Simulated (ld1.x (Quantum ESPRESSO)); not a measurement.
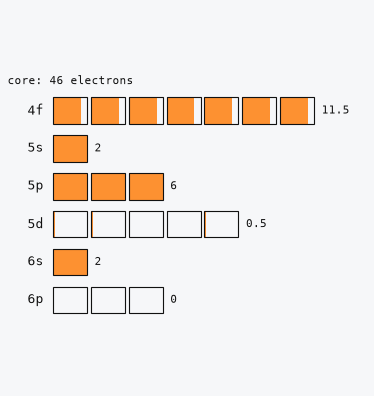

**Figure 1.** The valence shells of the reference configuration: a box for each of the 2l + 1 orbitals, shaded by the share of the shell that is filled, with the electron count at the right. The shells are those of the unaltered input.

# Pseudopotential generation, with input and output: Er

Erbium (Er, Z = 68), core [Kr] 4d10, reference valence 4f11.5 5s2 5p6 5d0.5 6s2 6p0, valence charge 22. (This line and the method describe the unaltered input from which the odd one was made.) Level asked for: RRKJ potential, BLYP, fully relativistic, made with ld1.x (Quantum ESPRESSO) 7.5.

## Input
```
 &input
   title='Er', zed=68., rel=2, dft='BLYP', iswitch=3,
   config='[Xe] 4f11.5 5d0.5 6s2 6p0', rel_dist='average',
   nld=7, rlderiv=3.75, eminld=-6.0, emaxld=5.0, deld=0.02
 /
 &inputp
   pseudotype=2, tm=.false., rho0=0.01, lloc=0,
   nlcc=.true., new_core_ps=.true.,
   file_pseudopw='Er.UPF', file_wfcaegen='ae.wfc', file_wfcncgen='nc.wfc', file_beta='beta', file_chi='chi'
 /
4
5P  2  1   6.00   0.00  1.75  1.75  0.0
5D  3  2   0.50   0.00  3.45  3.45  0.0
4F  4  3  11.50   0.00  1.15  1.15  0.0
5S  1  0   2.00   0.00  1.15  1.15  0.0
 &test
   configts(1)='5s2 5p6 5d0.5 6s2 6p0'
 /
```

Hardware: 1 CPU thread, shared host.

Command:
```bash
ld1.x < Er.in > Er.out
```

## Log
```
     Program LD1 v.7.5

 %%%%%%%%%%%%%%%%%%%%%%%%%%%%%%%%%%%%%%%%%%%%%%%%%%%%%%%%%%%%%%%%%%%%%%%%%%%%%%
     Error in routine ld1_readin (1):
     found noninteger valence  10.50, if you want this specify zval in inputp
 %%%%%%%%%%%%%%%%%%%%%%%%%%%%%%%%%%%%%%%%%%%%%%%%%%%%%%%%%%%%%%%%%%%%%%%%%%%%%%

     stopping ...
```

## What the run reported

```tsv
quantity	value
outcome	refused by the program
```

## Diagnosis

The input is odd on purpose: 4f left out of the test configuration. The generator stopped with the message “ld1_readin: found noninteger valence  10.50, if you want this specify zval in inputp”.

The run behind this lasted 0.02 s of wall time on one thread (processor not recorded).
